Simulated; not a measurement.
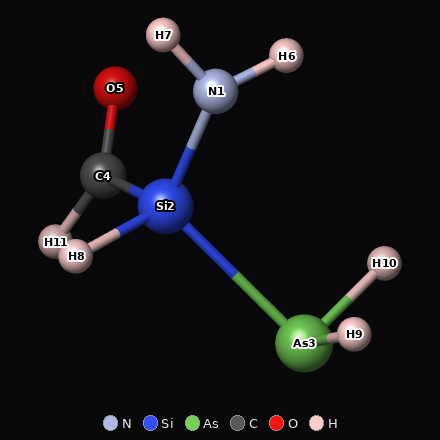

The system is CH6AsNOSi, SMILES N[SiH]([AsH2])C=O; the picture shows the reference structure. First axis: dihedral N1–Si2–As3–H9. Second axis: dihedral H6–N1–Si2–As3. Nothing is relaxed (all other coordinates rigid). Grid: 10 × 10 points. Points are written as (first, second). All energies are given in kcal/mol relative to the lowest grid point. Method: RHF/def2-SVP.

Its coordinates:

```yaml
atoms:
  - { symbol: N, position_ang: [-1.2026, 1.0730, 0.2702] }
  - { symbol: Si, position_ang: [-0.3225, -0.3983, 0.2596] }
  - { symbol: As, position_ang: [1.8403, -0.2014, 1.2438] }
  - { symbol: C, position_ang: [-0.0019, -1.1067, -1.5106] }
  - { symbol: O, position_ang: [-0.2092, -0.4634, -2.4898] }
  - { symbol: H, position_ang: [-0.7679, 1.9297, -0.0135] }
  - { symbol: H, position_ang: [-2.1803, 1.0772, 0.0485] }
  - { symbol: H, position_ang: [-1.0876, -1.4344, 0.9916] }
  - { symbol: H, position_ang: [1.3620, 0.6094, 2.4225] }
  - { symbol: H, position_ang: [2.2370, 0.9971, 0.4135] }
  - { symbol: H, position_ang: [0.3981, -2.1392, -1.6153] }
```

Range: dihedral N1–Si2–As3–H9 from −180 to 144°; dihedral H6–N1–Si2–As3 from −180 to 144°.

What will the energy surface look like?

Answer. The lowest grid point is at (36°, 36°). Some other grid points that lie below all their computed neighbours, which need not make them true minima: (−72°, 72°) (0.22 kcal/mol higher); (−180°, 72°) (0.51 kcal/mol higher); (−72°, −72°) (1.09 kcal/mol higher). The highest grid point, (0°, 144°), lies 3.69 kcal/mol above the lowest.

| dihedral H6–N1–Si2–As3 ↓, dihedral N1–Si2–As3–H9 → | −180 | −144 | −108 | −72 | −36 | 0 | 36 | 72 | 108 | 144 |
| --- | --- | --- | --- | --- | --- | --- | --- | --- | --- | --- |
| 144 | 2.92 | 3.42 | 2.42 | 1.81 | 3.25 | 3.69 | 2.41 | 2.37 | 3.17 | 2.83 |
| 108 | 1.71 | 2.59 | 1.91 | 0.94 | 2.01 | 2.63 | 1.68 | 1.95 | 2.77 | 1.97 |
| 72 | 0.51 | 1.27 | 1.10 | 0.22 | 0.79 | 1.13 | 0.35 | 0.92 | 2.07 | 1.28 |
| 36 | 0.62 | 0.95 | 0.83 | 0.42 | 1.08 | 1.07 | 0.00 | 0.54 | 1.82 | 1.42 |
| 0 | 1.85 | 1.97 | 1.39 | 1.21 | 2.42 | 2.50 | 1.07 | 1.28 | 2.41 | 2.19 |
| −36 | 2.21 | 2.65 | 1.73 | 1.23 | 2.72 | 3.15 | 1.77 | 1.84 | 2.72 | 2.25 |
| −72 | 1.82 | 2.61 | 1.97 | 1.09 | 2.23 | 2.84 | 1.77 | 2.08 | 3.01 | 2.17 |
| −108 | 1.77 | 2.43 | 2.24 | 1.44 | 2.13 | 2.54 | 1.61 | 2.18 | 3.43 | 2.62 |
| −144 | 2.47 | 2.65 | 2.42 | 2.03 | 2.78 | 2.92 | 1.78 | 2.21 | 3.65 | 3.29 |
| −180 | 3.14 | 3.23 | 2.48 | 2.21 | 3.42 | 3.56 | 2.21 | 2.25 | 3.44 | 3.39 |

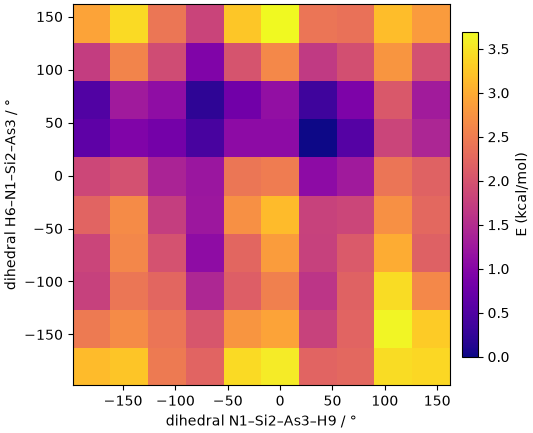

Drawn: one coloured cell a grid point.

Each point was launched as `dft run input.yaml --threads 1 --pin off --max-ram 2560MiB --backend cpu --events-out ev --progress --plain --runs-dir out`. Time for the 100 points that were run: 11 min on 1 thread of Arm Neoverse V1, on a shared host.
